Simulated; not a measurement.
# Run report: C3H6S (charge +1), single-point calculation

System: C3H6S, charge +1, multiplicity 2.
Method: CCSD/6-31G*, UHF.

The geometry is that of the parent species in another charge or spin state. The geometry comes from this level: PBE0-D4/def2-TZVP.

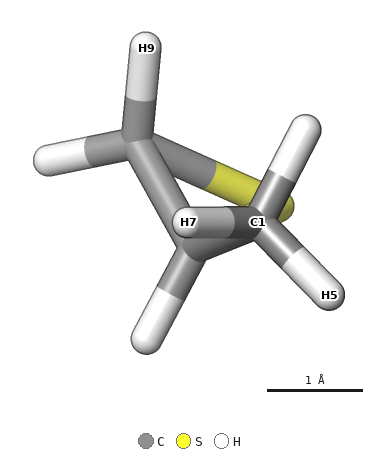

Fig. 1: The structure as given in the input (stick view, seen at an oblique angle; atoms are numbered from 1 in the order of the input).

The input:
```yaml
crystal:
  periodic: [false, false, false]
  atoms:
    - {symbol: C, position_ang: [-0.771860, 0.975470, 0.157190]}
    - {symbol: C, position_ang: [0.084710, -0.040410, -0.537730]}
    - {symbol: C, position_ang: [0.907840, -0.984260, 0.246900]}
    - {symbol: S, position_ang: [-0.485520, -1.759240, -0.597550]}
    - {symbol: H, position_ang: [-1.605710, 1.286790, -0.474650]}
    - {symbol: H, position_ang: [-1.181030, 0.564280, 1.081900]}
    - {symbol: H, position_ang: [-0.181470, 1.864830, 0.400890]}
    - {symbol: H, position_ang: [0.518080, 0.286930, -1.478850]}
    - {symbol: H, position_ang: [0.825740, -0.939040, 1.328110]}
    - {symbol: H, position_ang: [1.889220, -1.255360, -0.126220]}
basis:
  gaussian:
    orbitals: 6-31G_st_-spherical.json
total_charge: 1
magnetization:
  spin_polarized: true
  initial_magnetization: 1
correlation:
  method: ccsd
  frozen_orbitals: {C: 1, H: 0, S: 5}
accuracy: high
scf:
  omitted_lower_state_checks: [cluster_reference, increment]
```

Hardware: 1 thread of Intel Xeon (Sapphire Rapids), 16 GiB of memory available, shared host.

Run as:
```bash
dft run input.yaml --threads 1 --pin off --max-ram 3480MiB --events-out events.jsonl --progress --plain --runs-dir runs
```

Log:
```
Functional definition: HF
  name "HF"
  exchange = exact_x
  correlation = 0
these checks for a lower state are left out or cut short: cluster_reference, increment
1776 factors; integrals over basis functions are off by at most 3.8e-9 eV
mean field evaluation 1: about -13991.2797 eV, gradient 2.4e1 eV
mean field evaluation 2: about -13991.2834 eV, gradient 2.4e1 eV
mean field evaluation 4: about -13994.7446 eV, gradient 2.7e0 eV
mean field evaluation 8: about -13994.8259 eV, gradient 1.2e-1 eV
mean field -13994.82657305 eV, -514.3003905253 hartree, gradient 2.2e-8 eV, S^2 0.764288; 0 other end points of the search recorded, 0 dependent functions left out
8 core orbitals not correlated: weight in the atoms' cores, before any rotation towards them, 1.000 or more for the frozen orbitals, at most 0.000 for the correlated occupied ones
reference -13994.82657305 eV, -514.3003905253 hartree; 12, 11 occupied and 52, 53 virtual orbitals, 1776 factors
second order -13.11985630 eV of doubles, -0.00000000 eV of singles
cycle   1  -13.93032121 eV  change   -8.1e-1 eV  update   8.8e-2
cycle   2  -14.36732442 eV  change   -4.4e-1 eV  update   2.7e-2
cycle   3  -14.45444215 eV  change   -8.7e-2 eV  update   1.3e-2
cycle   4  -14.45578489 eV  change   -1.3e-3 eV  update   4.7e-3
cycle   5  -14.45543494 eV  change    3.5e-4 eV  update   2.1e-3
cycle   6  -14.45505409 eV  change    3.8e-4 eV  update   8.6e-4
cycle   7  -14.45504338 eV  change    1.1e-5 eV  update   4.3e-4
cycle   8  -14.45512941 eV  change   -8.6e-5 eV  update   2.5e-4
cycle   9  -14.45513903 eV  change   -9.6e-6 eV  update   1.6e-4
cycle  10  -14.45514184 eV  change   -2.8e-6 eV  update   8.0e-5
cycle  11  -14.45516612 eV  change   -2.4e-5 eV  update   3.8e-5
cycle  12  -14.45515089 eV  change    1.5e-5 eV  update   1.9e-5
cycle  13  -14.45514948 eV  change    1.4e-6 eV  update   9.3e-6
cycle  14  -14.45514250 eV  change    7.0e-6 eV  update   3.7e-6
cycle  15  -14.45514083 eV  change    1.7e-6 eV  update   1.9e-6
cycle  16  -14.45514145 eV  change   -6.2e-7 eV  update   9.8e-7
cycle  17  -14.45514166 eV  change   -2.1e-7 eV  update   5.3e-7
cycle  18  -14.45514162 eV  change    3.6e-8 eV  update   3.1e-7
cycle  19  -14.45514154 eV  change    7.9e-8 eV  update   1.9e-7
cycle  20  -14.45514147 eV  change    7.0e-8 eV  update   1.2e-7
cycle  21  -14.45514146 eV  change    8.7e-9 eV  update   7.4e-8
cycle  22  -14.45514147 eV  change   -4.8e-9 eV  update   4.6e-8
cycle  23  -14.45514148 eV  change   -1.3e-8 eV  update   3.3e-8
cycle  24  -14.45514148 eV  change    1.3e-9 eV  update   2.5e-8
cycle  25  -14.45514152 eV  change   -3.4e-8 eV  update   1.2e-7
cycle  26  -14.45514152 eV  change   -3.2e-9 eV  update   3.0e-8
cycle  27  -14.45514153 eV  change   -8.9e-9 eV  update   9.8e-9
cycle  28  -14.45514153 eV  change   -1.1e-9 eV  update   5.3e-9
cycle  29  -14.45514153 eV  change   -1.2e-9 eV  update   3.2e-9
cycle  30  -14.45514153 eV  change   5.9e-10 eV  update   1.9e-9
Total energy: -14009.28171458 eV, -514.8316071785 hartree
Checks for a lower state left out: cluster_reference, increment
```

Results in brief:

```tsv
quantity	value
outcome	converged
total energy	−514.831607 hartree
SCF energy	−514.300391 hartree
MP2 energy	−514.782536 hartree
CCSD energy	−514.831607 hartree
correlation energy	−0.531217 hartree
basis functions	72
T1 diagnostic	0.013
⟨S²⟩	0.764
SCF solution under orbital rotations	stable
wall time	19 s
peak memory	0.6 GiB
```
